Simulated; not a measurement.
# Trans-NiH2(CO)2 (C₂H₂NiO₂): trial inputs and their diagnosis

Aim: try 2 inputs for trans-NiH2(CO)2 (C₂H₂NiO₂) as typed, read how each ends, and find what has to change.

Program: an electronic-structure code, Gaussian basis. Level of theory: the settings change from run to run. These are calculated values, not measurements.

## (1) The molecule

The structure was relaxed beforehand with PBE-D4/def2-SVP.

7 atoms, charge 0, spin multiplicity 1.

Atoms are counted from 1 here; the program's logs count them from 0.

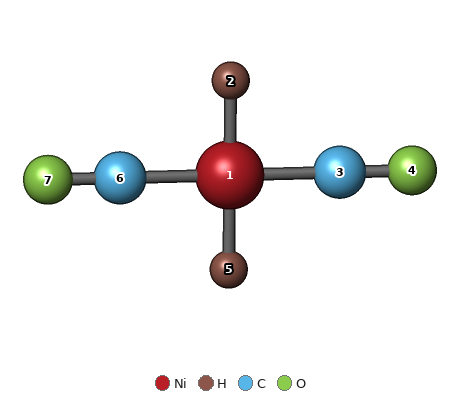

The structure; nickel red, hydrogen brown, carbon blue, oxygen green; atoms are numbered from 1 in the order of the file.

## (2) Try 1

File in.yaml:

```yaml
crystal:
  periodic: [false, false, false]
  atoms:
    - {symbol: Ni, position_ang: [-0.029443, 0.044766, -0.002016]}
    - {symbol: H, position_ang: [1.535023, -0.042749, 0.043102]}
    - {symbol: C, position_ang: [0.029784, 1.714965, 0.010508]}
    - {symbol: O, position_ang: [0.017323, 2.939653, -0.019535]}
    - {symbol: H, position_ang: [-1.502078, 0.030509, -0.005605]}
    - {symbol: C, position_ang: [-0.007753, -1.722319, -0.012407]}
    - {symbol: O, position_ang: [0.050434, -2.940262, 0.003898]}
basis:
  gaussian: {orbitals: aug-cc-pVDZ}
magnetization: {spin_polarized: true, initial_magnetization: 1}
hamiltonian: {xc: {name: HF}}
correlation: {method: rpa}
scf: {omitted_lower_state_checks: [starts]}
```

Launch:

```
> dft run in.yaml --threads 2 --pin off --events-out ev --progress --plain --max-ram 4352MiB
```

The program printed:

```text
Error: a molecule whose nuclei and cores have a total charge of 58 cannot have a net charge of 0 together with 1 unpaired electrons
```

Run time: 0.05 s. Hardware: 2 threads of Intel Xeon Platinum 8375C at 2.90GHz, shared host.

**Diagnosis.** The program refused the input. The number of unpaired electrons doesn't fit the electron count. Its coordinates are also moved off the relaxed structure. Cure: make charge and initial_magnetization agree: an even electron count takes an even number of unpaired electrons.

## (3) Try 2

File in.yaml:

```yaml
crystal:
  periodic: [false, false, false]
  atoms:
    - {symbol: Ni, position_ang: [-0.001689, 0.000020, 0.008823]}
    - {symbol: H, position_ang: [1.508198, 0.005289, 0.035139]}
    - {symbol: C, position_ang: [-0.006758, 1.753573, -0.005013]}
    - {symbol: O, position_ang: [-0.009544, 2.906376, -0.019548]}
    - {symbol: H, position_ang: [-1.511611, -0.005482, -0.016430]}
    - {symbol: C, position_ang: [0.007009, -1.753461, 0.003321]}
    - {symbol: O, position_ang: [0.014406, -2.906304, -0.006291]}
basis:
  gaussian: {orbitals: "6-311G**"}
hamiltonian: {xc: {name: B2PLYP}}
output: {forces: true}
```

The command is unchanged.

The program printed:

```text
Error: <dir> can't be read: No such file or directory (os error 2)
```

It took 0.05 s on 2 threads of Intel Xeon Platinum 8375C at 2.90GHz, shared host.

**Diagnosis.** Nothing was computed: the input was turned down at the start. It says: «<dir> can't be read: No such file or directory (os error 2)» No basis of that name is known. The cure: name a listed orbital basis.

## (4) Summary

| try | level | ended | cause | time |
| --- | --- | --- | --- | --- |
| 1 | RPA/aug-cc-pVDZ | refused | the number of unpaired electrons doesn't fit the electron count | 0.05 s |
| 2 | B2PLYP/6-311G** | refused | no basis of that name is known | 0.05 s |

In words: 2 refused. A refusal costs next to no computing time.
